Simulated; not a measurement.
B₃H₄Cl: several calculations on one system

### Relaxation

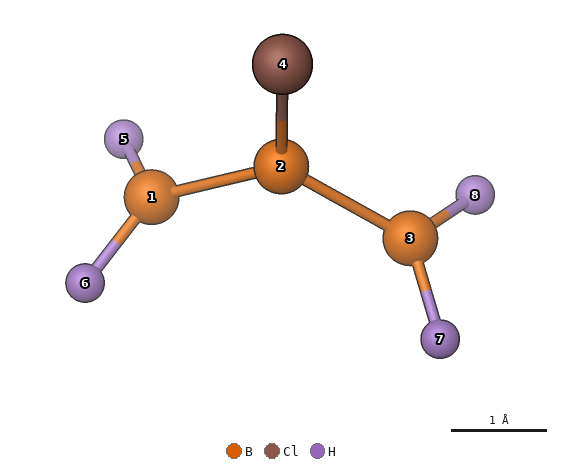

This is the input geometry for a relaxation of B3H4Cl. A ball-and-stick model, seen from a free direction.

The run was meant to prepare an end point of a later path (torsion) calculation, from a guessed geometry; whether the relaxed structure still is that end point isn't judged here.

All numbers below come from RKS PBE/def2-SVP.

Input file:
```yaml
crystal:
  periodic: [false, false, false]
  atoms:
    - { symbol: B, position_ang: [-0.35604, 1.25957, -0.53052] }
    - { symbol: B, position_ang: [-0.32831, -0.37252, -0.37235] }
    - { symbol: B, position_ang: [0.62544, -0.9527, 0.83003] }
    - { symbol: Cl, position_ang: [-1.25086, -1.42237, -1.40362] }
    - { symbol: H, position_ang: [-1.09741, 1.92871, 0.08015] }
    - { symbol: H, position_ang: [0.4139, 1.83971, -1.1965] }
    - { symbol: H, position_ang: [1.75827, -1.20196, 0.66518] }
    - { symbol: H, position_ang: [0.23501, -1.07845, 1.92762] }
basis:
  gaussian: { orbitals: def2-SVP }
hamiltonian:
  xc: pbe
relax:
  f_tol: 0.015
  max_steps: 40
```

Command:
```bash
dft run input.yaml --threads 1 --pin off --max-ram 2048MiB --backend cpu --events-out ev --progress --plain --runs-dir out
```

**What does the optimiser find from here?**

The energy falls by 0.181 eV in 10 geometry steps. Largest force component: 1.1 eV/Å at the start, 0.0094 eV/Å at the end. The largest moves after the best rigid fit, 0.29 Å, are those of H5 and H8. Largest moves by element: H 0.29 Å, B 0.27 Å, Cl 0.21 Å. Near-neighbour distances that change, for instance: B2–Cl4 1.737 → 1.802 Å, B1–H5 1.171 → 1.219 Å, B1–B2 1.640 → 1.664 Å. Bond angles that change, for instance: B1–B2–B3 115.6° → 135.9°, B1–B2–Cl4 122.4° → 112.3°. The run took 38 s on 1 thread of Arm Neoverse N1, with other jobs on the host, peak memory 0.15 GiB.

The structure at the end:

```xyz
8

B    -0.3990    1.3953   -0.5922
B    -0.1873   -0.2098   -0.2089
B     0.6906   -1.0640    0.9172
Cl   -1.1457   -1.2995   -1.2769
H    -1.2944    2.0574   -0.0957
H     0.3020    1.9513   -1.4205
H     1.8153   -1.4682    0.6761
H     0.2185   -1.3625    2.0010
```

The end point in the same view:

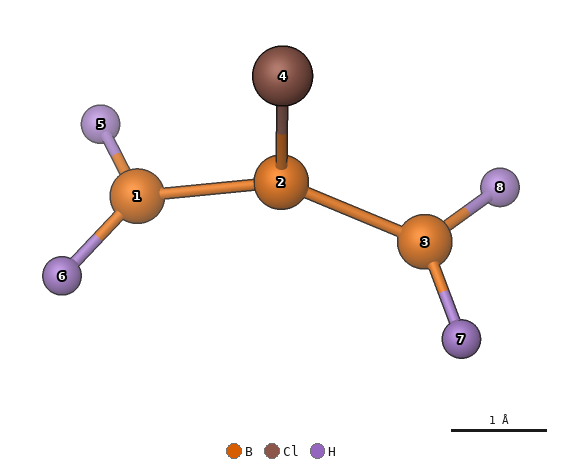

### Relaxation

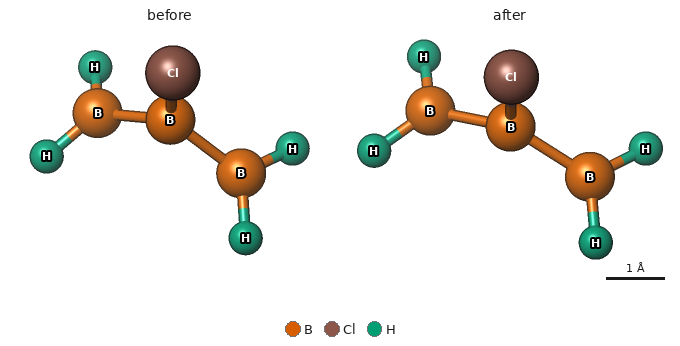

The structure of B3H4Cl before (left) and after (right) a relaxation, at one scale.

A ball-and-stick model, seen from a free direction.

The run was meant to prepare an end point of a later path (torsion) calculation, from a guessed geometry; whether the relaxed structure still is that end point isn't judged here.

Level of theory: RKS PBE/def2-SVP.

The input:
```yaml
crystal:
  periodic: [false, false, false]
  atoms:
    - { symbol: B, position_ang: [-0.35604, 1.25957, -0.53052] }
    - { symbol: B, position_ang: [-0.32831, -0.37252, -0.37235] }
    - { symbol: B, position_ang: [0.62544, -0.9527, 0.83003] }
    - { symbol: Cl, position_ang: [-1.25086, -1.42237, -1.40362] }
    - { symbol: H, position_ang: [-1.09741, 1.92871, 0.08015] }
    - { symbol: H, position_ang: [0.4139, 1.83971, -1.1965] }
    - { symbol: H, position_ang: [0.22022, -1.14605, 1.91217] }
    - { symbol: H, position_ang: [1.73885, -1.26675, 0.64389] }
basis:
  gaussian: { orbitals: def2-SVP }
hamiltonian:
  xc: pbe
relax:
  f_tol: 0.015
  max_steps: 40
output:
  orbitals: {}
```

Command:
```bash
dft run input.yaml --threads 1 --pin off --max-ram 2048MiB --backend cpu --events-out ev --progress --plain --runs-dir out
```

Summarise the run.

Over 8 geometry steps the energy falls by 18.3 kJ/mol. The largest force component goes from 1.2 to 0.0044 eV/Å. The largest move after the best rigid fit is that of H5, 0.28 Å. Largest moves by element: H 0.28 Å, B 0.25 Å, Cl 0.19 Å. Near-neighbour distances that change, for instance: B2–Cl4 1.737 → 1.801 Å, B1–H5 1.171 → 1.219 Å, B1–B2 1.640 → 1.664 Å. Bond angles that change, for instance: B1–B2–B3 115.6° → 135.8°, B1–B2–Cl4 122.4° → 111.7°. Cost: 32 s on 1 thread of Arm Neoverse N1 (shared host), peak memory 0.15 GiB.

### Path

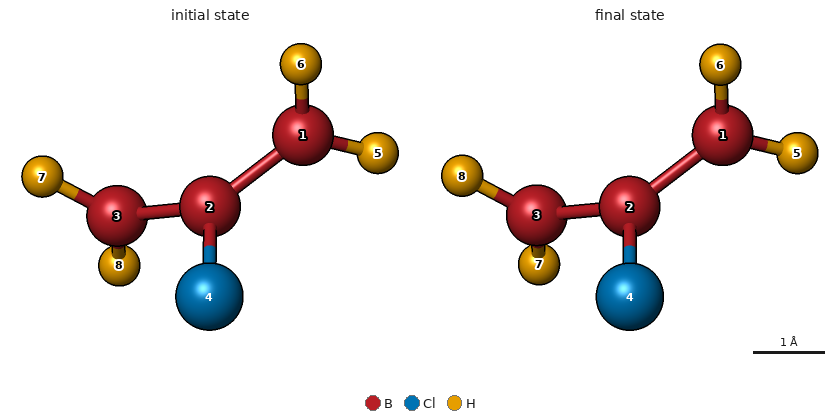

The two relaxed end points of a path for B3H4Cl. A ball-and-stick model, seen from a free direction.

All numbers below come from RKS PBE/def2-SVP.

Run with 7 movable images; climbing image; force threshold 0.05 eV/Å; iteration limit 60.

Start:
```xyz
8

B    -0.3990    1.3954   -0.5921
B    -0.1873   -0.2097   -0.2090
B     0.6905   -1.0641    0.9172
Cl   -1.1454   -1.2994   -1.2772
H    -1.2944    2.0574   -0.0956
H     0.3021    1.9515   -1.4202
H     1.8153   -1.4682    0.6761
H     0.2183   -1.3628    2.0008
```

End:
```xyz
8

B    -0.3986    1.3930   -0.5911
B    -0.1870   -0.2127   -0.2079
B     0.6918   -1.0655    0.9189
Cl   -1.1508   -1.2878   -1.2847
H    -1.2964    2.0532   -0.0967
H     0.3017    1.9475   -1.4209
H     0.2212   -1.3622    2.0038
H     1.8181   -1.4655    0.6785
```

> Predict the minimum-energy path and its barrier.

The barrier is about 9.1 kcal/mol in both directions, with image 4 at the top; the ends have the same energy. The motion is a rotation about the B2–B3 bond by about 180°. No bond forms or breaks between the ends. Among the angles between lasting bonds that change up to the highest image: B1–B2–B3 135.9° → 116.5°, B1–B2–Cl4 112.3° → 125.4°. The band converged in 9 iterations. The largest component of the band force went from 21 to 0.025 eV/Å. The climbing image converged on the top of the path. Its vibrational analysis gives one imaginary mode (312i cm⁻¹), as a transition state must have.

Energies of the converged images:

| image | path (Å) | E (kcal/mol) |
| --- | --- | --- |
| 0 | 0.00 | 0.0 |
| 1 | 0.58 | 0.9 |
| 2 | 1.15 | 3.7 |
| 3 | 1.73 | 7.4 |
| 4 | 2.31 | 9.1 |
| 5 | 2.88 | 7.4 |
| 6 | 3.46 | 3.7 |
| 7 | 4.04 | 0.9 |
| 8 | 4.61 | 0.0 |

The geometry at the top of the path:

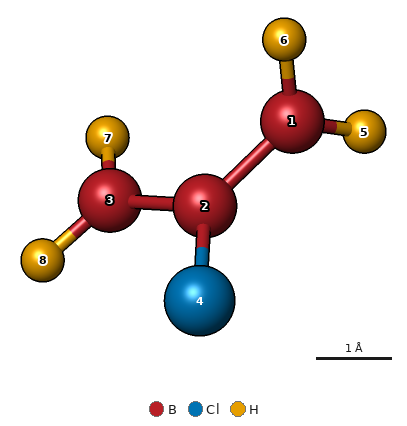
